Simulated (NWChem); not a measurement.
# C$_{2}$H$_{9}$BOSi: energy and gradient calculation

- system: C$_{2}$H$_{9}$BOSi
- method: HF/def2-SVP, RHF (NWChem 7.3.0)

The geometry comes from this level: PBE0-D4/def2-TZVP.

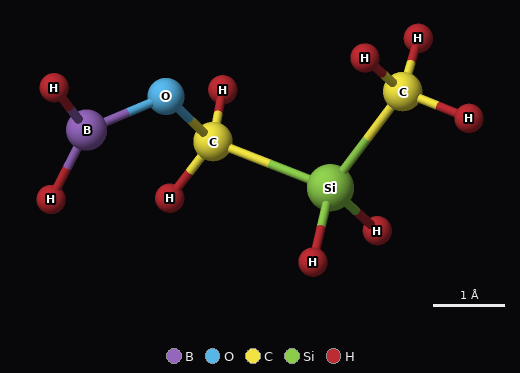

Figure 1. The structure (ball-and-stick view, seen at a tilt). Bond lengths as drawn: B–H 1.20 Å, B–O 1.34 Å, C–H 1.09 to 1.10 Å, C–O 1.43 Å, C–Si 1.87 to 1.89 Å and H–Si 1.49 Å.

The input
```python
from ase.io import read
from ase.calculators.nwchem import NWChem

mol = read('c2h9bosi.xyz')

calc = NWChem(
    label='c2h9bosi',
    theory='scf',
    memory='2200 mb',
    basis='def2-SVP',
    basispar='spherical bse',
    scf={'nopen': '0', 'rhf': None, 'thresh': '1e-08', 'maxiter': '80'},
)
mol.calc = calc

forces = mol.get_forces()
print("Total energy (eV):", round(mol.get_potential_energy(), 6))
print("forces (eV/A):")
for s, f in zip(mol.symbols, forces):
    print(f"{s:2s} {f[0]:10.5f} {f[1]:10.5f} {f[2]:10.5f}")
print("dipole (e A):", mol.get_dipole_moment().round(4))
```

File c2h9bosi.xyz
```
14
C2H9BOSi hf
B     -0.031700     1.791400     1.857800
O     -0.581300     0.912400     1.009400
C     -0.212700    -0.465900     0.993900
Si     0.650200    -0.885400    -0.639600
C     -0.436000    -0.448600    -2.092000
H      0.783000     1.427100     2.664800
H     -0.394400     2.928100     1.765400
H      0.432400    -0.699200     1.849000
H     -1.128200    -1.056900     1.100000
H      0.963500    -2.342500    -0.614800
H      1.929700    -0.125100    -0.692100
H     -1.356300    -1.037300    -2.082000
H      0.077100    -0.635800    -3.037700
H     -0.708300     0.608500    -2.053000
```

File c2h9bosi.nwi
```
title "c2h9bosi"

permanent_dir c2h9bosi

scratch_dir c2h9bosi

start c2h9bosi

geometry units angstrom nocenter noautosym noautoz
  B  -3.1699999999999999e-02 1.7914000000000001e+00 1.8577999999999999e+00
  O  -5.8130000000000004e-01 9.1239999999999999e-01 1.0094000000000001e+00
  C  -2.1270000000000000e-01 -4.6589999999999998e-01 9.9390000000000001e-01
  Si 6.5020000000000000e-01 -8.8539999999999996e-01 -6.3959999999999995e-01
  C  -4.3600000000000000e-01 -4.4860000000000000e-01 -2.0920000000000001e+00
  H  7.8300000000000003e-01 1.4271000000000000e+00 2.6648000000000001e+00
  H  -3.9439999999999997e-01 2.9281000000000001e+00 1.7654000000000001e+00
  H  4.3240000000000001e-01 -6.9920000000000004e-01 1.8490000000000000e+00
  H  -1.1282000000000001e+00 -1.0569000000000000e+00 1.1000000000000001e+00
  H  9.6350000000000002e-01 -2.3424999999999998e+00 -6.1480000000000001e-01
  H  1.9297000000000000e+00 -1.2509999999999999e-01 -6.9210000000000005e-01
  H  -1.3563000000000001e+00 -1.0373000000000001e+00 -2.0819999999999999e+00
  H  7.7100000000000002e-02 -6.3580000000000003e-01 -3.0377000000000001e+00
  H  -7.0830000000000004e-01 6.0850000000000004e-01 -2.0529999999999999e+00
end

memory 2200 mb

basis spherical bse noprint
   * library def2-SVP
end

scf
  nopen 0
  rhf
  thresh 1e-08
  maxiter 80
end

task scf gradient
```

Run on 1 thread of Intel Xeon @ 2.50GHz (Skylake/Cascade Lake), 16 GiB of memory available, shared host.

Run as:
```bash
export ASE_NWCHEM_COMMAND="nwchem PREFIX.nwi > PREFIX.nwo"
python run.py
```

The program's output
```
Total energy (eV): -12769.208993
forces (eV/A):
B    -0.25012   -0.09261   -0.25032
O     0.38510   -0.36129    0.25927
C    -0.27722    0.27665    0.13915
Si    0.32694   -0.13128    0.09169
C    -0.14357    0.07348   -0.22142
H     0.02833    0.06263    0.04191
H     0.04263    0.10403    0.07518
H    -0.11925    0.01856   -0.08824
H     0.09133    0.04273    0.03564
H    -0.00118    0.07179   -0.02196
H    -0.05415   -0.05034   -0.01687
H    -0.00257    0.01028   -0.01872
H    -0.02011    0.00087   -0.01311
H    -0.00622   -0.02556   -0.01214
dipole (e A): [ 0.0016 -0.2809 -0.0465]
```

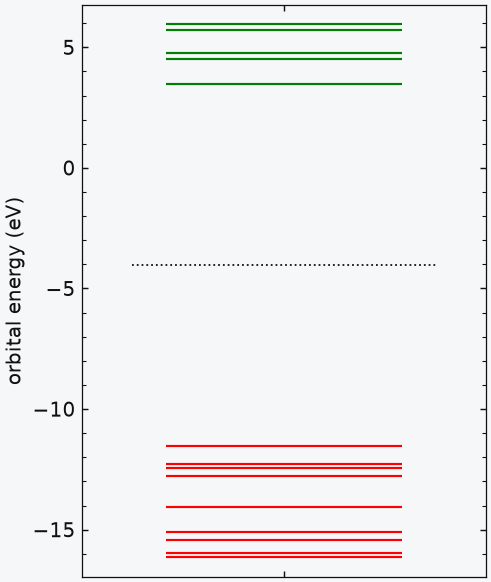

Figure 2. Orbital energies near the frontier; the dotted line parts filled from empty levels, and levels within 0.02 eV of each other stand side by side. Highest filled −11.55 eV, lowest empty 3.46 eV, 15.01 eV apart.

Key numbers

| quantity | value |
| --- | --- |
| outcome | converged |
| total energy | −469.259779 hartree |
| basis functions | 119 |
| largest force | 0.588 eV/Å |
| HOMO | −11.55 eV |
| LUMO | 3.46 eV |
| dipole moment | 1.37 D |
| wall time | 48 s |
| peak memory | 0.098 GiB |
